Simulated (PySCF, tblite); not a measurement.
# C7H7O2−: a rotation path, then NMR shifts on frames, part 2 of 2

tblite 0.8.0 and PySCF 2.14.0. Atoms count from 0. Earlier steps stand in the parts before.

## 5. NMR shieldings: image 4, PBE0/pcSseg-1

What the job is given:

```
{"job": {"kind": "nmr", "xc": "PBE0", "basis": "pcSseg-1", "pop": false}, "charge": -1, "multiplicity": 1}
O      1.562500    -0.843300     2.209900
C      1.537800    -0.188900     1.154300
O      2.735000     0.168300     0.524100
C      2.409600     0.875200    -0.605000
C      1.063500     0.987300    -0.723200
C      0.483300     0.318400     0.380500
C     -0.955400     0.195500     0.693400
C     -1.926900    -0.280900    -0.351400
C     -1.589000    -1.161200     0.812900
H      3.228800     1.227700    -1.205200
H      0.538900     1.492000    -1.518700
H     -1.347300     0.943700     1.385800
H     -1.535100    -0.553400    -1.321100
H     -2.915100     0.162700    -0.391800
H     -2.341600    -1.316800     1.575000
H     -0.956700    -2.017200     0.636600
```

Method: GIAO PBE0/pcSseg-1 NMR shielding, non-relativistic, gas phase.

The program printed:

```text
coarse grid: 14120 points
cycle   1  E = -420.6023118451  dE =  1.805e+00  |g| = 9.436e-01  |ddm| = 3.898e+00
cycle   2  E = -420.2434725294  dE =  3.588e-01  |g| = 1.637e+00  |ddm| = 3.857e+00
cycle   3  E = -420.7703653602  dE = -5.269e-01  |g| = 3.340e-01  |ddm| = 3.084e+00
cycle   4  E = -420.7933662758  dE = -2.300e-02  |g| = 8.902e-02  |ddm| = 4.154e-01
cycle   5  E = -420.7944626345  dE = -1.096e-03  |g| = 3.798e-02  |ddm| = 7.652e-02
cycle   6  E = -420.7947464151  dE = -2.838e-04  |g| = 1.002e-02  |ddm| = 3.878e-02
cycle   7  E = -420.7947631840  dE = -1.677e-05  |g| = 4.635e-03  |ddm| = 1.366e-02
cycle   8  E = -420.7947684049  dE = -5.221e-06  |g| = 7.295e-04  |ddm| = 5.572e-03
final grid: 138480 points
cycle   9  E = -420.8692558744  dE = -2.716e-05  |g| = 1.373e-02  |ddm| = 3.894e-02
cycle  10  E = -420.8691931566  dE =  6.272e-05  |g| = 2.260e-02  |ddm| = 3.474e-02
cycle  11  E = -420.8692913836  dE = -9.823e-05  |g| = 2.374e-03  |ddm| = 2.494e-02
cycle  12  E = -420.8692926353  dE = -1.252e-06  |g| = 3.240e-04  |ddm| = 2.744e-03
cycle  13  E = -420.8692926511  dE = -1.570e-08  |g| = 1.811e-04  |ddm| = 4.644e-04
cycle  14  E = -420.8692926578  dE = -6.705e-09  |g| = 3.825e-05  |ddm| = 1.946e-04
cycle  15  E = -420.8692926580  dE = -2.140e-10  |g| = 1.991e-05  |ddm| = 5.253e-05
converged SCF energy = -420.8692926580

GIAO shielding tensors (ppm)
atom      isotropic    diamagn.    paramagn.     s11        s22        s33       span
  0 O       77.485     405.350    -327.865    -76.169     -7.492    316.116    392.285
  1 C       11.218     245.681    -234.464    -69.826     48.869     54.610    124.437
  2 O       50.498     404.801    -354.304   -113.561     74.135    190.919    304.480
  3 C       71.828     253.228    -181.400      9.918     93.948    111.618    101.700
  4 C       68.777     249.142    -180.365    -21.566     80.989    146.908    168.474
  5 C      107.244     256.537    -149.293     78.482     94.433    148.818     70.337
  6 C      174.332     243.831     -69.500    145.855    158.023    219.118     73.263
  7 C      180.611     252.491     -71.880    150.815    175.290    215.727     64.912
  8 C      179.057     252.430     -73.373    147.419    173.739    216.012     68.593
  9 H       25.782      31.448      -5.667     23.508     25.242     28.595      5.087
 10 H       25.933      32.952      -7.019     24.435     25.055     28.307      3.872
 11 H       29.873      30.384      -0.511     22.221     27.782     39.616     17.395
 12 H       31.850      32.548      -0.698     26.264     29.516     39.770     13.506
 13 H       31.803      31.252       0.551     25.853     27.764     41.791     15.938
 14 H       31.601      31.376       0.224     26.028     27.184     41.590     15.563
 15 H       31.466      32.223      -0.758     26.288     28.847     39.263     12.975
```

Run time: 69 s. Hardware: 1 thread, shared host.

In short: δ C1 175.7, C4 118.1, C3 115.1, C5 79.7, H9 5.94, H10 5.78 ppm.

## 6. Nuclear shieldings: image 6, PBE0/pcSseg-1

What the job is given:

```
{"job": {"kind": "nmr", "xc": "PBE0", "basis": "pcSseg-1", "pop": false}, "charge": -1, "multiplicity": 1}
O      1.397300    -1.488500     1.550300
C      1.445400    -0.503800     0.791600
O      2.680100    -0.074100     0.294600
C      2.444700     1.009500    -0.510400
C      1.120300     1.295500    -0.543400
C      0.458500     0.351900     0.280000
C     -0.994700     0.282700     0.525300
C     -1.879100    -0.590600    -0.339400
C     -1.596700    -0.968300     1.083200
H      3.302800     1.460200    -0.975300
H      0.659200     2.090700    -1.106800
H     -1.452200     1.221800     0.844200
H     -1.407200    -1.172000    -1.118200
H     -2.875900    -0.245100    -0.592300
H     -2.400900    -0.882500     1.803800
H     -0.909200    -1.778400     1.268700
```

Level: GIAO PBE0/pcSseg-1 NMR shielding, non-relativistic, gas phase.

The program printed:

```text
coarse grid: 14120 points
cycle   1  E = -420.6036565485  dE =  1.809e+00  |g| = 9.433e-01  |ddm| = 3.896e+00
cycle   2  E = -420.2509923285  dE =  3.527e-01  |g| = 1.632e+00  |ddm| = 3.535e+00
cycle   3  E = -420.7710098729  dE = -5.200e-01  |g| = 3.320e-01  |ddm| = 2.779e+00
cycle   4  E = -420.7939765306  dE = -2.297e-02  |g| = 8.512e-02  |ddm| = 4.104e-01
cycle   5  E = -420.7949669561  dE = -9.904e-04  |g| = 3.742e-02  |ddm| = 7.356e-02
cycle   6  E = -420.7952420327  dE = -2.751e-04  |g| = 9.402e-03  |ddm| = 3.736e-02
cycle   7  E = -420.7952561510  dE = -1.412e-05  |g| = 4.549e-03  |ddm| = 1.280e-02
cycle   8  E = -420.7952612242  dE = -5.073e-06  |g| = 6.607e-04  |ddm| = 5.296e-03
final grid: 138480 points
cycle   9  E = -420.8702602564  dE = -2.816e-05  |g| = 1.345e-02  |ddm| = 3.838e-02
cycle  10  E = -420.8701998817  dE =  6.037e-05  |g| = 2.214e-02  |ddm| = 3.276e-02
cycle  11  E = -420.8702944431  dE = -9.456e-05  |g| = 2.387e-03  |ddm| = 2.342e-02
cycle  12  E = -420.8702957296  dE = -1.286e-06  |g| = 3.230e-04  |ddm| = 2.758e-03
cycle  13  E = -420.8702957454  dE = -1.581e-08  |g| = 1.751e-04  |ddm| = 4.519e-04
cycle  14  E = -420.8702957520  dE = -6.672e-09  |g| = 3.410e-05  |ddm| = 1.988e-04
cycle  15  E = -420.8702957522  dE = -1.814e-10  |g| = 1.667e-05  |ddm| = 4.134e-05
converged SCF energy = -420.8702957522

GIAO shielding tensors (ppm)
atom      isotropic    diamagn.    paramagn.     s11        s22        s33       span
  0 O       93.030     405.737    -312.706    -39.588      9.309    309.370    348.958
  1 C       13.136     245.451    -232.315    -64.342     48.681     55.068    119.409
  2 O       48.507     404.055    -355.547   -111.039     71.791    184.770    295.809
  3 C       70.828     252.741    -181.913      6.431     93.186    112.869    106.438
  4 C       68.132     249.773    -181.642    -23.216     80.683    146.929    170.145
  5 C      110.515     256.041    -145.526     79.430     93.768    158.347     78.917
  6 C      174.011     243.722     -69.712    144.231    157.073    220.728     76.497
  7 C      176.831     252.232     -75.401    141.321    174.256    214.916     73.594
  8 C      183.563     253.022     -69.459    156.655    179.281    214.751     58.096
  9 H       25.701      31.171      -5.470     23.530     25.102     28.471      4.941
 10 H       25.789      32.942      -7.153     24.547     25.167     27.653      3.106
 11 H       30.091      31.044      -0.953     22.268     28.473     39.531     17.263
 12 H       32.246      32.258      -0.012     26.694     30.414     39.630     12.937
 13 H       31.800      31.531       0.269     26.345     27.482     41.573     15.228
 14 H       31.784      31.286       0.497     26.006     27.769     41.576     15.570
 15 H       29.152      31.943      -2.791     21.279     27.261     38.917     17.638
```

Wall time 62 s (1 thread, shared host).

Key values: δ C1 173.8, C4 118.8, C3 116.1, C5 76.4, H9 6.02, H10 5.93 ppm.

## 7. Nuclear shieldings: image 8, PBE0/pcSseg-1

What the job is given:

```
{"job": {"kind": "nmr", "xc": "PBE0", "basis": "pcSseg-1", "pop": false}, "charge": -1, "multiplicity": 1}
O      1.246100    -1.886300     0.676600
C      1.366900    -0.703400     0.311600
O      2.636800    -0.199800     0.011400
C      2.484800     1.112200    -0.354400
C      1.177700     1.468400    -0.301300
C      0.442100     0.335600     0.119500
C     -1.016700     0.278200     0.307600
C     -1.828500    -0.886000    -0.203600
C     -1.636200    -0.694400     1.271700
H      3.377200     1.649700    -0.619600
H      0.775200     2.441100    -0.536200
H     -1.496600     1.253500     0.233300
H     -1.286100    -1.698400    -0.660800
H     -2.807700    -0.701300    -0.630300
H     -2.483500    -0.382900     1.871400
H     -0.959200    -1.377300     1.759300
```

Method: GIAO PBE0/pcSseg-1 NMR shielding, non-relativistic, gas phase.

The program printed:

```text
coarse grid: 14120 points
cycle   1  E = -420.6048052268  dE =  1.811e+00  |g| = 9.411e-01  |ddm| = 3.893e+00
cycle   2  E = -420.2464656094  dE =  3.583e-01  |g| = 1.636e+00  |ddm| = 3.633e+00
cycle   3  E = -420.7701307800  dE = -5.237e-01  |g| = 3.383e-01  |ddm| = 2.894e+00
cycle   4  E = -420.7941644791  dE = -2.403e-02  |g| = 8.535e-02  |ddm| = 4.132e-01
cycle   5  E = -420.7951470473  dE = -9.826e-04  |g| = 3.860e-02  |ddm| = 7.373e-02
cycle   6  E = -420.7954393024  dE = -2.923e-04  |g| = 9.781e-03  |ddm| = 3.847e-02
cycle   7  E = -420.7954551203  dE = -1.582e-05  |g| = 4.687e-03  |ddm| = 1.349e-02
cycle   8  E = -420.7954605146  dE = -5.394e-06  |g| = 6.299e-04  |ddm| = 5.386e-03
final grid: 138480 points
cycle   9  E = -420.8704470364  dE = -2.462e-05  |g| = 1.475e-02  |ddm| = 4.009e-02
cycle  10  E = -420.8703681373  dE =  7.890e-05  |g| = 2.490e-02  |ddm| = 3.752e-02
cycle  11  E = -420.8704881190  dE = -1.200e-04  |g| = 2.440e-03  |ddm| = 2.677e-02
cycle  12  E = -420.8704894682  dE = -1.349e-06  |g| = 3.268e-04  |ddm| = 2.824e-03
cycle  13  E = -420.8704894838  dE = -1.562e-08  |g| = 1.838e-04  |ddm| = 4.688e-04
cycle  14  E = -420.8704894906  dE = -6.744e-09  |g| = 4.469e-05  |ddm| = 1.969e-04
cycle  15  E = -420.8704894909  dE = -2.926e-10  |g| = 2.159e-05  |ddm| = 5.582e-05
converged SCF energy = -420.8704894909

GIAO shielding tensors (ppm)
atom      isotropic    diamagn.    paramagn.     s11        s22        s33       span
  0 O       89.957     406.938    -316.980    -45.042      9.465    305.450    350.492
  1 C       14.193     246.042    -231.849    -62.780     51.462     53.897    116.677
  2 O       43.828     404.323    -360.495   -116.710     70.259    177.936    294.646
  3 C       72.967     252.239    -179.272     12.128     94.130    112.643    100.515
  4 C       67.952     250.157    -182.205    -23.054     84.419    142.492    165.546
  5 C      111.603     256.799    -145.195     80.025     98.490    156.296     76.270
  6 C      171.510     242.240     -70.730    139.171    155.050    220.309     81.138
  7 C      181.136     252.185     -71.049    158.773    174.048    210.586     51.813
  8 C      185.338     253.300     -67.963    162.585    180.356    213.072     50.487
  9 H       25.737      31.009      -5.273     23.603     25.019     28.588      4.984
 10 H       25.897      32.807      -6.910     24.694     25.416     27.580      2.886
 11 H       30.635      32.098      -1.463     22.667     29.877     39.361     16.694
 12 H       30.913      32.116      -1.203     24.316     29.774     38.651     14.336
 13 H       31.983      31.624       0.359     26.396     28.099     41.455     15.059
 14 H       32.030      31.472       0.557     26.208     28.061     41.821     15.613
 15 H       29.605      31.937      -2.332     21.748     28.428     38.639     16.892
```

Run time: 64 s. Hardware: 1 thread, shared host.

Key values: δ C1 172.7, C4 119.0, C3 114.0, C5 75.3, H9 5.98, H10 5.82 ppm.

## 8. Run by run: NMR shifts

Shifts (ppm) of some atoms, chosen among heavy atoms and hydrogens apart, with basis size and wall time:

```csv
frame,C4,C8,C7,H15,H12,O2,O0,functions,time
image 0,110.1,9.5,9.5,-0.20,-0.20,283.1,242.4,188,67 s
image 2,113.4,11.6,3.7,-0.51,0.26,287.4,255.0,188,72 s
image 4,118.1,7.9,6.3,0.25,-0.13,285.6,258.6,188,69 s
image 6,118.8,3.4,10.1,2.56,-0.53,287.6,243.0,188,62 s
image 8,119.0,1.6,5.8,2.11,0.80,292.3,246.1,188,64 s
```

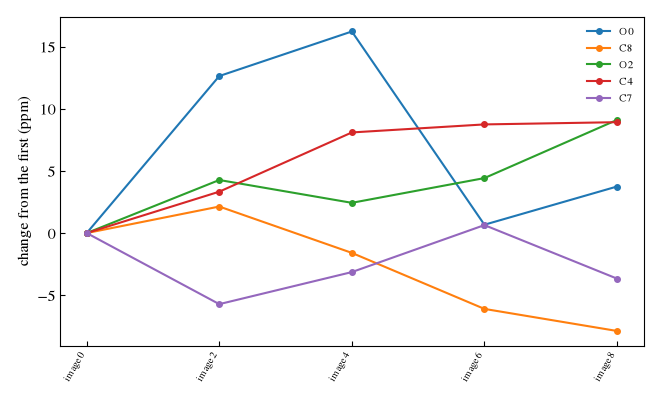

How five of the tabulated atoms move from run to run.

## 9. Outcome

What follows sums up all 2 parts.

```
                                       quantity                                           value
                                        barrier              0.123 eV (2.8 kcal/mol) at image 4
                          end to end (GFN2-xTB)                                        0.022 eV
13C shifts against TMS (PBE0/pcSseg-1, image 0)   175.4, 115.5, 110.1, 78.7, 12.1, 9.5, 9.5 ppm
 1H shifts against TMS (PBE0/pcSseg-1, image 0)  5.96, 5.38, 2.03, 0.17, 0.17, -0.20, -0.20 ppm
17O shifts against H2O (PBE0/pcSseg-1, image 0)                                283.1, 242.4 ppm
                       range of the shift of O0                              242.4 to 258.6 ppm
```

In words: Along the band the dihedral turns by 171°, and the top (dihedral 121°) lies 2.8 kcal/mol above the start (GFN2-xTB, rough), so at room temperature this motion is fast. Ends this close can change order at a higher level. The top was not checked by a frequency run. Shifts at one fixed geometry are not the observed spectrum, which averages over the motion. In the first frame run (image 0): Shielding is most anisotropic at O0 (span 346 ppm, paramagnetic term -312 ppm). NICS(1)zz of -15 ppm above the planar ring from C1 marks a diatropic (aromatic) ring current. Across the 5 runs the shift of O0 moves most, between 242.4 (image 0) and 258.6 ppm (image 4). At PBE0/pcSseg-1 the HOMO lies above zero (+0.42 eV), as often for anions in the gas phase: self-interaction error lifts it, or the electron is held by the finite basis alone; counter-ions and solvent are missing.
